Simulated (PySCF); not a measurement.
**CrSe₂²⁺: triplet, from a end-on start**

The task is one start of a wider search on CrSe₂²⁺: the triplet, from a end-on start. It is relaxed, tested by its Hessian and followed downhill if it is a saddle.

The runs use PySCF 2.14.0; PBE0, basis Cr def2-SVP, Se def2-SVP, no relativity, density fitting.

### Step 1. The system as given

3 atoms, charge 2, spin multiplicity 3.

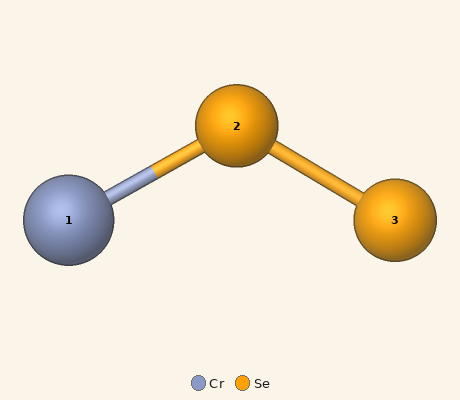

Start geometry, drawn with chromium light blue, selenium orange; atoms are numbered from 1 in the order of the file.

Coordinates in bohr (charge 2 multiplicity 3):
```
Cr    0.0000    0.0000    0.0000
Se    0.0000    0.0000    4.6325
Se    3.8471    0.0000    6.8435
```

### Step 2. Finding the electronic state

The steps below are one call of a driver around PySCF. For each, scf.py gives the equivalent set-up of the SCF; relaxations use the driver's own optimiser. After this first run the driver tries any further starts and a stability analysis.

scf.py reads:

```python
from pyscf import gto, scf, dft
mol = gto.M(atom='''
Cr     0.000000     0.000000     0.000000
Se     0.000000     0.000000     2.451400
Se     2.035800     0.000000     3.621400''',
    basis={'Cr': 'def2-SVP', 'Se': 'def2-SVP'},
    charge=2, spin=2)
mf = dft.UKS(mol, xc='PBE0')
mf.grids.atom_grid = (50, 194)
aux = {'Cr': 'def2-universal-JKFIT', 'Se': 'def2-universal-JKFIT'}
mf = mf.density_fit(auxbasis=aux)
mf.conv_tol = 1e-08
mf.diis_space = 10
mf.max_cycle = 60
mf.init_guess = 'minao'
mf.verbose = 4
mf.kernel()
```

Run with:

```bash
OMP_NUM_THREADS=2 python axn.py task.json out
```

The program printed:

```text
init E= -5843.94926597778
[... the frontier-level lines of each cycle are left out ...]
cycle= 1 E= -5840.61344947953  delta_E= 3.34  |g|= 2.99  |ddm|= 2.58
cycle= 2 E= -5778.4774957415  delta_E= 62.1  |g|= 5.26  |ddm|=   10
cycle= 3 E= -5830.76826045359  delta_E= -52.3  |g|= 3.91  |ddm|= 10.5
cycle= 4 E= -5834.8379760951  delta_E= -4.07  |g|= 3.86  |ddm|= 1.69
cycle= 5 E= -5837.98031832083  delta_E= -3.14  |g|= 3.21  |ddm|= 1.64
cycle= 6 E= -5837.18129893638  delta_E= 0.799  |g|= 3.39  |ddm|= 0.351
cycle= 7 E= -5836.4067748212  delta_E= 0.775  |g|= 3.74  |ddm|= 1.38
cycle= 8 E= -5836.03004926504  delta_E= 0.377  |g|= 3.77  |ddm|= 0.18
cycle= 9 E= -5839.63018905049  delta_E= -3.6  |g|= 3.01  |ddm|= 0.932
cycle= 10 E= -5840.61427888369  delta_E= -0.984  |g|= 2.73  |ddm|= 0.496
cycle= 11 E= -5844.5706968592  delta_E= -3.96  |g|= 0.871  |ddm|=  2.3
cycle= 12 E= -5843.1399276957  delta_E= 1.43  |g|= 1.34  |ddm|= 2.71
cycle= 13 E= -5843.76368962039  delta_E= -0.624  |g|=  1.3  |ddm|= 2.42
cycle= 14 E= -5845.19528228952  delta_E= -1.43  |g|= 0.293  |ddm|= 1.26
cycle= 15 E= -5845.21653793789  delta_E= -0.0213  |g|= 0.271  |ddm|= 0.396
cycle= 16 E= -5845.23907017935  delta_E= -0.0225  |g|= 0.217  |ddm|= 0.159
cycle= 17 E= -5845.27001291991  delta_E= -0.0309  |g|= 0.12  |ddm|= 0.223
cycle= 18 E= -5845.28434954905  delta_E= -0.0143  |g|= 0.0162  |ddm|= 0.221
cycle= 19 E= -5845.28483933069  delta_E= -0.00049  |g|= 0.0119  |ddm|= 0.0579
cycle= 20 E= -5845.28496722087  delta_E= -0.000128  |g|= 0.00884  |ddm|= 0.0231
cycle= 21 E= -5845.28506496583  delta_E= -9.77e-05  |g|= 0.00644  |ddm|= 0.0311
cycle= 22 E= -5845.28523047906  delta_E= -0.000166  |g|= 0.00444  |ddm|= 0.0506
cycle= 23 E= -5845.28518712919  delta_E= 4.33e-05  |g|= 0.00402  |ddm|= 0.0127
cycle= 24 E= -5845.28505993074  delta_E= 0.000127  |g|= 0.0029  |ddm|= 0.0725
cycle= 25 E= -5845.2850643734  delta_E= -4.44e-06  |g|= 0.00144  |ddm|= 0.00821
cycle= 26 E= -5845.28506618066  delta_E= -1.81e-06  |g|= 0.000652  |ddm|= 0.00463
cycle= 27 E= -5845.28506663201  delta_E= -4.51e-07  |g|= 0.000281  |ddm|= 0.00175
cycle= 28 E= -5845.28506675911  delta_E= -1.27e-07  |g|= 0.000111  |ddm|= 0.00104
cycle= 29 E= -5845.28506680673  delta_E= -4.76e-08  |g|= 5.32e-05  |ddm|= 0.000676
cycle= 30 E= -5845.28506684161  delta_E= -3.49e-08  |g|= 6.18e-05  |ddm|= 0.000569
cycle= 31 E= -5845.28506691384  delta_E= -7.22e-08  |g|= 6.85e-05  |ddm|= 0.00137
cycle= 32 E= -5845.28506706489  delta_E= -1.51e-07  |g|= 7.3e-05  |ddm|= 0.00476
cycle= 33 E= -5845.28506709454  delta_E= -2.97e-08  |g|= 1.53e-05  |ddm|= 0.00239
cycle= 34 E= -5845.28506709396  delta_E= 5.87e-10  |g|= 8.74e-06  |ddm|= 0.000636
Extra cycle  E= -5845.28506709548  delta_E= -1.52e-09  |g|= 1.67e-05  |ddm|= 0.000153
converged SCF energy = -5845.28506709548  <S^2> = 3.8539386  2S+1 = 4.051636
```

This step, with its further starts and checks, ran for 44 s (2 threads of Arm Neoverse V1, shared host).

Energies from each starting density:

| start | energy (Eh) |
| --- | --- |
| the minimal-basis guess | -5845.285067 |
| a thermally smeared density | -5845.317100 |
| a smeared PBE density | -5845.313394 |

This is not the lowest solution: one lies 84.1 kJ/mol lower, at -5845.31710 Eh, and the relaxation starts from that.

### Step 3. Relaxation: end-on start, triplet

The program finds Cs symmetry in the start, which this walk keeps.

Changes to scf.py since step 2:

```diff
@@ -3,3 +3,3 @@
-Cr     0.000000     0.000000     0.000000
-Se     0.000000     0.000000     2.451400
-Se     2.035800     0.000000     3.621400''',
+Cr    -0.768245     0.000000    -2.291679
+Se    -0.768245     0.000000     0.159721
+Se     1.267555     0.000000     1.329721''',
@@ -15 +14,0 @@
-mf.init_guess = 'minao'
```

The optimiser's trace:

| step | energy (Eh) | change (kJ/mol) | largest symmetric gradient (Eh/bohr) |
| --- | --- | --- | --- |
| 0 | -5845.317100 | 0.00 | 0.01841 |
| 1 | -5845.319411 | -6.07 | 0.00783 |
| 2 | -5845.320261 | -8.30 | 0.00456 |
| 3 | -5845.320505 | -8.94 | 0.00236 |
| 4 | -5845.320593 | -9.17 | 0.00174 |
| 5 | -5845.320610 | -9.22 | 0.00121 |
| 6 | -5845.320625 | -9.26 | 0.00005 |

The walk took 34 s.

Positions (Å) and forces (eV/Å) along the way:

```
step 0
Cr  -0.768   0.000  -2.292   0.151   0.000  -0.274
Se  -0.768   0.000   0.160   0.686   0.000   0.948
Se   1.268   0.000   1.330  -0.837   0.000  -0.675
step 1
Cr  -0.739   0.000  -2.280   0.124   0.000  -0.096
Se  -0.773   0.000   0.197   0.153   0.000   0.404
Se   1.243   0.000   1.281  -0.277   0.000  -0.309
step 3
Cr  -0.668   0.000  -2.245   0.032   0.000   0.094
Se  -0.831   0.000   0.259  -0.122   0.000  -0.093
Se   1.229   0.000   1.184   0.090   0.000  -0.001
step 6
Cr  -0.636   0.000  -2.214   0.002   0.000  -0.003
Se  -0.861   0.000   0.269  -0.001   0.000   0.001
Se   1.228   0.000   1.143  -0.001   0.000   0.002
```

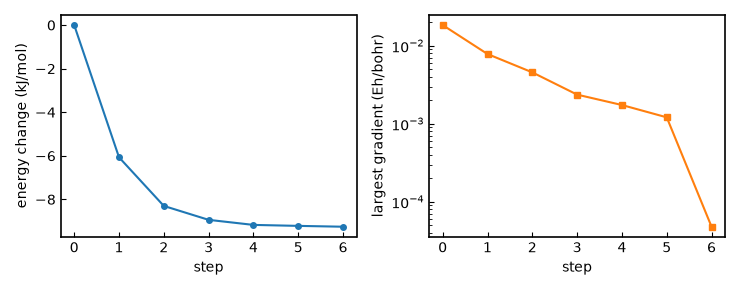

How energy and gradient fall.

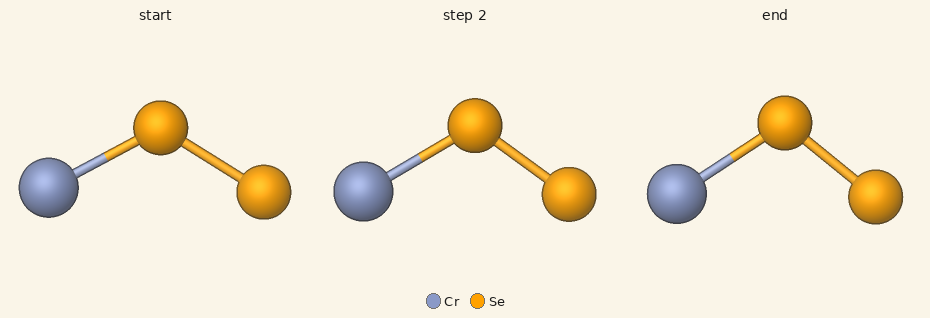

The geometry along the walk, at one scale.

It settles in Cs symmetry, 9.3 kJ/mol below the start, after 6 steps: Cr–Se 2.493 Å, Se–Se 2.264 Å; Cr–Se–Se 107.5°.

### Step 4. Frequencies

The point is checked on the finer grid, and tightened if its gradient asks for it. The Hessian and the dipole derivatives come from central differences of analytic gradients, with steps of 0.02 bohr.

Changes to scf.py since step 3:

```diff
@@ -3,3 +3,3 @@
-Cr    -0.768245     0.000000    -2.291679
-Se    -0.768245     0.000000     0.159721
-Se     1.267555     0.000000     1.329721''',
+Cr    -0.618614     0.000000    -2.203756
+Se    -0.843347     0.000000     0.279530
+Se     1.245390     0.000000     1.152865''',
@@ -9 +9 @@
-mf.grids.atom_grid = (50, 194)
+mf.grids.atom_grid = (75, 302)
@@ -12 +12 @@
-mf.conv_tol = 1e-08
+mf.conv_tol = 1e-10
```

This SCF starts from the last density.

Log of the central SCF (cycles and frontier levels):

```text
init E= -5845.32058919539
[... the frontier-level lines of each cycle are left out ...]
cycle= 1 E= -5845.32058919422  delta_E= 1.18e-09  |g|= 4.79e-05  |ddm|= 8.42e-05
cycle= 2 E= -5845.32058918761  delta_E= 6.6e-09  |g|= 0.000112  |ddm|= 0.000195
cycle= 3 E= -5845.32058919563  delta_E= -8.02e-09  |g|= 5.38e-06  |ddm|= 0.000139
cycle= 4 E= -5845.32058919563  delta_E= -9.09e-13  |g|= 1.08e-06  |ddm|= 6.48e-06
Extra cycle  E= -5845.32058919569  delta_E= -5.18e-11  |g|= 1.52e-06  |ddm|= 4.65e-06
converged SCF energy = -5845.32058919569  <S^2> = 4.0329598  2S+1 = 4.1390626
```

The whole step took 1.7 min.

Geometry: Cs; Cr–Se 2.493 Å, Se–Se 2.264 Å; Cr–Se–Se 107.5°.

Modes, for the most abundant isotopes:

| symmetry | ω (cm⁻¹) | IR (km/mol) | μ (u) |
| --- | --- | --- | --- |
| a' | 66 | 4.5 | 65.05 |
| a' | 216 | 19.2 | 60.83 |
| a' | 321 | 29.0 | 79.02 |

Every mode is real; the point is a minimum.

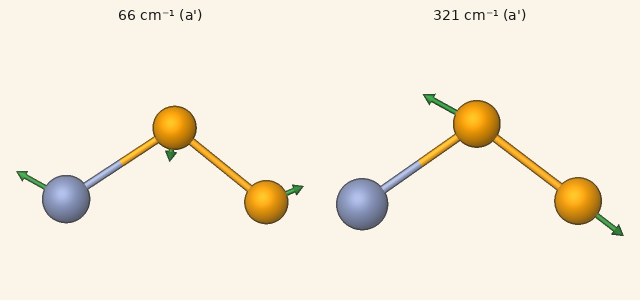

Displacements of 2 of the modes, as arrows (one member where a mode is degenerate).

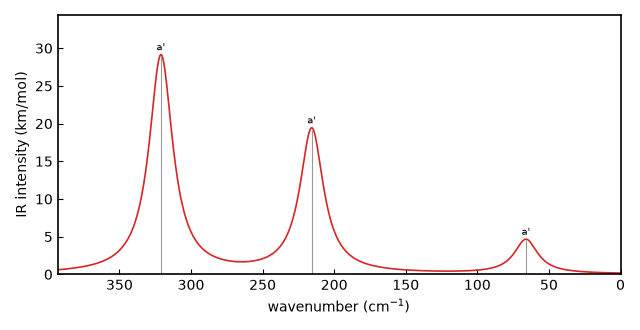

The harmonic infrared spectrum (widths in cm⁻¹). Lines are broadened to a width of 20 cm⁻¹ (Lorentzian).

Constants and moments:

```
Dipole moment about the centre of mass                          : 10.62 D
Highest occupied level                                          : -17.30 eV
Lowest empty level                                              : -16.25 eV
Rotational constants                                            : 0.174, 0.03598, 0.02982 cm⁻¹
Zero-point energy                                               : 3.6 kJ/mol
Principal polarisabilities                                      : 30.0, 49.3, 98.0 bohr³
Principal traceless quadrupole moments about the centre of mass : -27.60, -18.05, 45.65 D Å
Entropy at 298.15 K and 1 bar (electronic part: spin only)      : 335.9 J/(mol K)
Heat capacity Cp at 298.15 K                                    : 55.9 J/(mol K)
Enthalpy at 298.15 K above 0 K                                  : 14.47 kJ/mol
Rotational symmetry number                                      : 1
Spin squared ⟨S²⟩                                               : 4.033
```

Populations by atom (charges in e):

```tsv
atom	Mulliken	Löwdin	polar tensor	spin (Mulliken)	Mayer order to Cr1
Cr1	1.19	1.10	1.32	4.12	–
Se2	0.20	0.32	-0.07	-0.59	1.03
Se3	0.60	0.59	0.75	-1.53	0.13
```

Outer orbital energies (eV). α occupied: -27.03, -21.37, -21.23, -20.61, -20.61, -20.40, -19.35, -18.23; empty: -16.25, -14.32, -14.05, -12.81. β occupied: -59.99, -32.36, -28.48, -21.11, -20.35, -19.79, -18.10, -17.30; empty: -13.38, -12.90, -12.55, -12.15.

Mulliken populations on Cr1: s 6.18, p 12.14, d 4.48, f 0.00.

### Step 5. Summary of results

| quantity | value |
| --- | --- |
| minimum | broken-symmetry (Ms = 1), Cs |
| geometry | Cr–Se 2.493 Å, Se–Se 2.264 Å; Cr–Se–Se 107.5° |
| wavenumbers (cm⁻¹) | 66 (a'), 216 (a'), 321 (a') |
| dipole moment (centre of mass) | 10.62 D |
| highest occupied, lowest empty level (either spin) | -17.30, -16.25 eV |
| polar-tensor charge of Cr1 | +1.32 e |
| zero-point energy | 3.6 kJ/mol |
| entropy at 298.15 K | 335.9 J/(mol K) |
| ⟨S²⟩ | 4.033 |

**Reading.** The molecule stays Cs, as typed, and the end point is a minimum. The determinant is spin-contaminated (⟨S²⟩ = 4.03 against 2.00), so it is no pure spin state. In the infrared the band at 321 cm⁻¹ (a') leads. The first SCF alone would have been 84 kJ/mol too high. Only this shape and spin were tried, so other structures or states may lie lower. The determinant is spin-contaminated (⟨S²⟩ = 4.03, pure value 2.00). One determinant may miss the lowest occupation of an open d or f shell.

The search up to here took 3 min.
